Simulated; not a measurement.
**C₂F₄: geometry relaxation**

The run: geometry relaxation of C₂F₄. Method and program: wB97X-V/def2-SVP, RKS.

Figures and captions count atoms from 1; the log counts them from 0 in places.

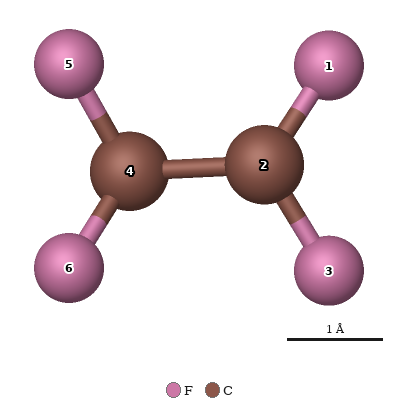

Figure 1. The input geometry (ball-and-stick view, seen on its broad side; atoms are numbered from 1 in the order of the input).

Input:
```yaml
basis:
  gaussian: {orbitals: def2-SVP}
crystal:
  periodic: [false, false, false]
  atoms:
    - {symbol: F, position_ang: [1.561030, -0.846020, 0.512950]}
    - {symbol: C, position_ang: [0.322010, -0.468420, 0.723150]}
    - {symbol: F, position_ang: [-0.464130, -1.481230, 1.002660]}
    - {symbol: C, position_ang: [-0.228340, 0.480800, -0.320510]}
    - {symbol: F, position_ang: [0.577960, 1.527090, -0.444820]}
    - {symbol: F, position_ang: [-1.434800, 0.896110, 0.043240]}
hamiltonian: {xc: {name: wB97X-V}}
relax: {}
```

Launched with:
```bash
dft run job.yaml --threads 1 --pin off --max-ram 3480MiB --events-out events.jsonl --progress --plain --runs-dir runs
```

The program's output:
```
The last accepted step is kept in runs//last_step.txt (removed where the run ends without a failure and the disk answers)
Functional definition: wB97X-V
  name "wB97X-V"
  parameter omega = 0.3/bohr
  parameter cx = 0.167
  parameter cx1 = 0.603
  parameter cx2 = 1.194
  parameter css0 = 0.556
  parameter css1 = -0.257
  parameter cos0 = 1.219
  parameter cos1 = -1.850
  parameter b = 6.0
  parameter c = 0.01
  exchange = spin_sum(e_x_unif_sr(omega)*poly(b97_u_x, 1 - cx, cx1, cx2)) + cx*exact_x_sr(omega) + exact_x_lr(omega)
  correlation = spin_sum(e_c_pw_same_spin*poly(b97_u_same, css0, css1))
      + integral(e_c_pw_opposite_spin*poly(b97_u_opposite, cos0, cos1)) + vv10(b, c)
895 factors; integrals over basis functions are off by at most 2.7e-4 eV
212 factors; integrals over basis functions are off by at most 4.1e-7 eV
mean field evaluation 1: about -12921.1466 eV, gradient 4.0e1 eV
mean field evaluation 2: about -12921.1668 eV, gradient 4.2e1 eV
mean field evaluation 4: about -12923.7818 eV, gradient 6.3e-1 eV
mean field evaluation 8: about -12923.8156 eV, gradient 3.8e-2 eV
mean field evaluation 16: about -12923.8156 eV, gradient 5.9e-5 eV
mean field -12923.81563253 eV, -474.9414644188 hartree, gradient 5.9e-5 eV, S^2 0.000000; 0 other end points of the search recorded, 0 dependent functions left out
the calculation of the forces begins
reference -12923.81563180 eV, -474.9414643916 hartree; 24, 24 occupied and 60, 60 virtual orbitals, 895 factors
relax step   1: F+E_penalty+E_count = -12923.81563253 eV  Δ(F+E_penalty+E_count) = +0.000e0 eV  max|allowed force component| = 5.269e0 eV/Å  Δτ_max = 0.0000 Å  (27 SCF iters, accepted)
these checks for a lower state are left out or cut short: starts, cluster_reference, orbital_swaps, neighbouring_geometries, increment
895 factors; integrals over basis functions are off by at most 2.9e-4 eV
212 factors; integrals over basis functions are off by at most 4.4e-7 eV
mean field -12924.60428556 eV, -474.9704468829 hartree, gradient 8.9e-6 eV, S^2 0.000000; 0 other end points of the search recorded, 0 dependent functions left out
the calculation of the forces begins
reference -12924.60428484 eV, -474.9704468564 hartree; 24, 24 occupied and 60, 60 virtual orbitals, 895 factors
relax step   2: F+E_penalty+E_count = -12924.60428556 eV  Δ(F+E_penalty+E_count) = -7.887e-1 eV  max|allowed force component| = 3.516e0 eV/Å  Δτ_max = 0.1531 Å  (36 SCF iters, accepted)
these checks for a lower state are left out or cut short: starts, cluster_reference, orbital_swaps, neighbouring_geometries, increment
895 factors; integrals over basis functions are off by at most 3.6e-4 eV
212 factors; integrals over basis functions are off by at most 5.4e-7 eV
mean field evaluation 32: about -12924.8835 eV, gradient 1.1e-5 eV
mean field -12924.88347731 eV, -474.9807069905 hartree, gradient 1.1e-5 eV, S^2 0.000000; 0 other end points of the search recorded, 0 dependent functions left out
the calculation of the forces begins
reference -12924.88347661 eV, -474.9807069649 hartree; 24, 24 occupied and 60, 60 virtual orbitals, 895 factors
relax step   3: F+E_penalty+E_count = -12924.88347731 eV  Δ(F+E_penalty+E_count) = -2.792e-1 eV  max|allowed force component| = 8.376e0 eV/Å  Δτ_max = 0.1950 Å  (35 SCF iters, accepted)
these checks for a lower state are left out or cut short: starts, cluster_reference, orbital_swaps, neighbouring_geometries, increment
895 factors; integrals over basis functions are off by at most 2.9e-4 eV
212 factors; integrals over basis functions are off by at most 5.1e-7 eV
mean field -12925.26756231 eV, -474.9948218538 hartree, gradient 1.0e-5 eV, S^2 0.000000; 0 other end points of the search recorded, 0 dependent functions left out
the calculation of the forces begins
reference -12925.26756160 eV, -474.9948218278 hartree; 24, 24 occupied and 60, 60 virtual orbitals, 895 factors
relax step   4: F+E_penalty+E_count = -12925.26756231 eV  Δ(F+E_penalty+E_count) = -3.841e-1 eV  max|allowed force component| = 1.006e0 eV/Å  Δτ_max = 0.0580 Å  (31 SCF iters, accepted)
these checks for a lower state are left out or cut short: starts, cluster_reference, orbital_swaps, neighbouring_geometries, increment
895 factors; integrals over basis functions are off by at most 3.1e-4 eV
212 factors; integrals over basis functions are off by at most 5.3e-7 eV
mean field -12925.30421541 eV, -474.9961688304 hartree, gradient 1.3e-5 eV, S^2 0.000000; 0 other end points of the search recorded, 0 dependent functions left out
the calculation of the forces begins
reference -12925.30421470 eV, -474.9961688044 hartree; 24, 24 occupied and 60, 60 virtual orbitals, 895 factors
relax step   5: F+E_penalty+E_count = -12925.30421541 eV  Δ(F+E_penalty+E_count) = -3.665e-2 eV  max|allowed force component| = 2.803e-1 eV/Å  Δτ_max = 0.0535 Å  (29 SCF iters, accepted)
these checks for a lower state are left out or cut short: starts, cluster_reference, orbital_swaps, neighbouring_geometries, increment
895 factors; integrals over basis functions are off by at most 3.1e-4 eV
212 factors; integrals over basis functions are off by at most 5.2e-7 eV
mean field -12925.31938967 eV, -474.9967264742 hartree, gradient 1.1e-5 eV, S^2 0.000000; 0 other end points of the search recorded, 0 dependent functions left out
the calculation of the forces begins
reference -12925.31938896 eV, -474.9967264482 hartree; 24, 24 occupied and 60, 60 virtual orbitals, 895 factors
relax step   6: F+E_penalty+E_count = -12925.31938967 eV  Δ(F+E_penalty+E_count) = -1.517e-2 eV  max|allowed force component| = 1.826e-2 eV/Å  Δτ_max = 0.0242 Å  (30 SCF iters, accepted)
these checks for a lower state are left out or cut short: starts, cluster_reference, orbital_swaps, neighbouring_geometries, increment
895 factors; integrals over basis functions are off by at most 3.1e-4 eV
212 factors; integrals over basis functions are off by at most 5.2e-7 eV
mean field -12925.31944490 eV, -474.9967285037 hartree, gradient 1.2e-5 eV, S^2 0.000000; 0 other end points of the search recorded, 0 dependent functions left out
the calculation of the forces begins
reference -12925.31944419 eV, -474.9967284777 hartree; 24, 24 occupied and 60, 60 virtual orbitals, 895 factors
relax step   7: F+E_penalty+E_count = -12925.31944490 eV  Δ(F+E_penalty+E_count) = -5.522e-5 eV  max|allowed force component| = 1.522e-3 eV/Å  Δτ_max = 0.0015 Å  (23 SCF iters, accepted)
895 factors; integrals over basis functions are off by at most 3.1e-4 eV
212 factors; integrals over basis functions are off by at most 5.2e-7 eV
mean field evaluation 64: about -12925.2654 eV, gradient 3.0e0 eV
```

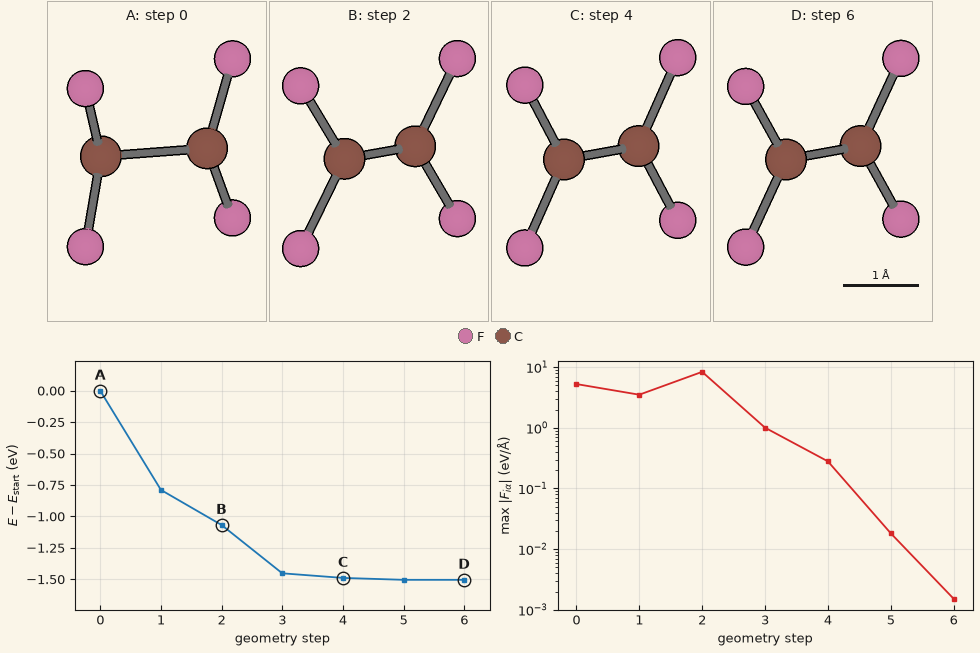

Figure 2. Frames of the relaxation (ball-and-stick view, seen at an oblique angle) above the curves, on which the letters mark them (the first geometry is step 0 here and step 1 in the log).

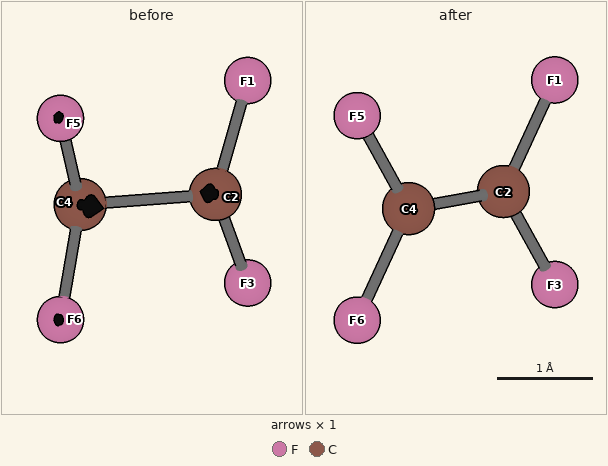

Figure 3. Before (left) and after (right) the relaxation, at one scale (ball-and-stick view, seen at an oblique angle). The black arrows give the displacements, at true length. The energy falls by 1.504 eV in 6 geometry steps. Largest force component: 5.3 eV/Å at the start, 0.0015 eV/Å at the end. The atom that moves furthest after the best rigid fit is C4 (0.33 Å). By element the largest moves are C 0.33 Å, F 0.10 Å. Among the contacts that change: C2–C4 1.514 → 1.328 Å, C4–F5 1.327 → 1.315 Å. Among the angles that change: C2–C4–F5 109.8° → 123.2°, F1–C2–C4 114.4° → 123.2°, F5–C4–F6 109.4° → 113.6°. (Atoms are counted from 1 in the order of the input.)

```
mean field -12925.31944490 eV, -474.9967285037 hartree, gradient 1.2e-5 eV, S^2 0.000000; 1 other end points of the search recorded, 0 dependent functions left out
the calculation of the forces begins
reference -12925.31944419 eV, -474.9967284777 hartree; 24, 24 occupied and 60, 60 virtual orbitals, 895 factors
Total energy: -12925.31944419 eV, -474.9967284777 hartree
Atom 0 at     1.577184    -0.832334     0.547932 Å, force     0.001490    -0.000002    -0.000154 eV/Å
Atom 1 at     0.294961    -0.544036     0.513316 Å, force    -0.000113     0.000239    -0.000077 eV/Å
Atom 2 at    -0.468619    -1.473803     1.043305 Å, force    -0.001119    -0.000834     0.000517 eV/Å
Atom 3 at    -0.183706     0.580132    -0.007755 Å, force    -0.000148     0.000288    -0.000136 eV/Å
Atom 4 at     0.579837     1.509922    -0.537760 Å, force     0.001412     0.000607    -0.000412 eV/Å
Atom 5 at    -1.465927     0.868450    -0.042367 Å, force    -0.001522    -0.000298     0.000261 eV/Å
Dipole moment:     0.000011    -0.000013     0.000005 e Å
```

Trajectory as extended XYZ (Å, eV, eV/Å), 7 frames, from step=1 to step=7:
```
6
Properties=species:S:1:pos:R:3:forces:R:3 step=1 energy=-12923.81563
F     1.5610   -0.8460    0.5130   -0.0425  -0.1240   0.8076
C     0.3220   -0.4684    0.7231   -1.0477  -0.0173  -4.3553
F    -0.4641   -1.4812    1.0027    0.4358   0.0254   0.6939
C    -0.2283    0.4808   -0.3205    1.3036  -0.0850   5.2694
F     0.5780    1.5271   -0.4448   -0.1917   0.1415  -1.2389
F    -1.4348    0.8961    0.0432   -0.4575   0.0594  -1.1767
6
Properties=species:S:1:pos:R:3:forces:R:3 step=2 energy=-12924.60429
F     1.5942   -0.8944    0.5594   -0.4193   0.2270   0.0778
C     0.3263   -0.5492    0.6358   -1.7433   3.0669  -3.2175
F    -0.4427   -1.5330    1.0525    0.2168   0.4275  -0.0761
C    -0.2176    0.5515   -0.1851    1.4531  -1.9286   3.5162
F     0.5629    1.5885   -0.5215   -0.5697  -1.1512   0.0474
F    -1.4894    0.9449   -0.0244    1.0625  -0.6415  -0.3478
6
Properties=species:S:1:pos:R:3:forces:R:3 step=3 energy=-12924.88348
F     1.5774   -0.8440    0.5542   -0.7031   0.4430  -0.1452
C     0.2864   -0.5223    0.5057    2.7224  -6.4241   2.9496
F    -0.4599   -1.4826    1.0476    0.2152   0.7333  -0.3696
C    -0.1647    0.5267    0.0009   -3.5213   8.3763  -3.6703
F     0.5833    1.5402   -0.5467   -0.9232  -2.0539   0.9958
F    -1.4887    0.8904   -0.0451    2.2100  -1.0747   0.2398
6
Properties=species:S:1:pos:R:3:forces:R:3 step=4 energy=-12925.26756
F     1.5813   -0.8608    0.5470   -0.1855   0.2653   0.0571
C     0.3029   -0.5396    0.5516   -0.2695   0.3292  -0.6744
F    -0.4567   -1.4996    1.0406    0.0172   0.3297   0.0070
C    -0.1845    0.5797   -0.0117   -0.1416   0.4084  -0.0421
F     0.5741    1.5369   -0.5545   -0.4268  -0.8903   0.4990
F    -1.4834    0.8916   -0.0564    1.0062  -0.4424   0.1535
6
Properties=species:S:1:pos:R:3:forces:R:3 step=5 energy=-12925.30422
F     1.5822   -0.8112    0.5366   -0.1192  -0.2357   0.1313
C     0.2946   -0.5429    0.5136   -0.0934   0.2146  -0.1081
F    -0.4885   -1.4604    1.0381    0.2695  -0.1140   0.0370
C    -0.1839    0.5807   -0.0079    0.1170  -0.2742   0.1278
F     0.6009    1.4960   -0.5328   -0.2803   0.1440  -0.0472
F    -1.4716    0.8461   -0.0310    0.1063   0.2654  -0.1407
6
Properties=species:S:1:pos:R:3:forces:R:3 step=6 energy=-12925.31939
F     1.5775   -0.8310    0.5472   -0.0039  -0.0162   0.0085
C     0.2950   -0.5440    0.5133   -0.0078   0.0183  -0.0086
F    -0.4699   -1.4729    1.0430    0.0152  -0.0102   0.0038
C    -0.1837    0.5801   -0.0077    0.0071  -0.0167   0.0076
F     0.5811    1.5091   -0.5374   -0.0153   0.0092  -0.0033
F    -1.4662    0.8671   -0.0417    0.0047   0.0156  -0.0081
6
Properties=species:S:1:pos:R:3:forces:R:3 step=7 energy=-12925.31944
F     1.5772   -0.8323    0.5479    0.0015   0.0000  -0.0002
C     0.2950   -0.5440    0.5133   -0.0001   0.0002  -0.0001
F    -0.4686   -1.4738    1.0433   -0.0011  -0.0008   0.0005
C    -0.1837    0.5801   -0.0078   -0.0001   0.0003  -0.0001
F     0.5798    1.5099   -0.5378    0.0014   0.0006  -0.0004
F    -1.4659    0.8685   -0.0424   -0.0015  -0.0003   0.0003
```

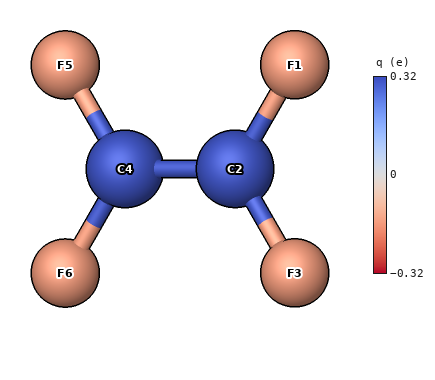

Figure 4. Mulliken charges, as the colour of each atom (ball-and-stick view, seen at a tilt; atoms are numbered from 1 in the order of the input). By element: F −0.15 and C +0.30 e.

Results in brief:

| quantity | value |
| --- | --- |
| outcome | converged |
| total energy | −474.996728 hartree |
| basis functions | 84 |
| largest force | 0.002 eV/Å |
| SCF solution under orbital rotations | stable |
| dipole moment | 0.00 D |
| hardware | 1 thread of AMD EPYC (Zen 5), 64 GiB of memory available, shared host |
| wall time | 28 s |
| peak memory | 0.24 GiB |
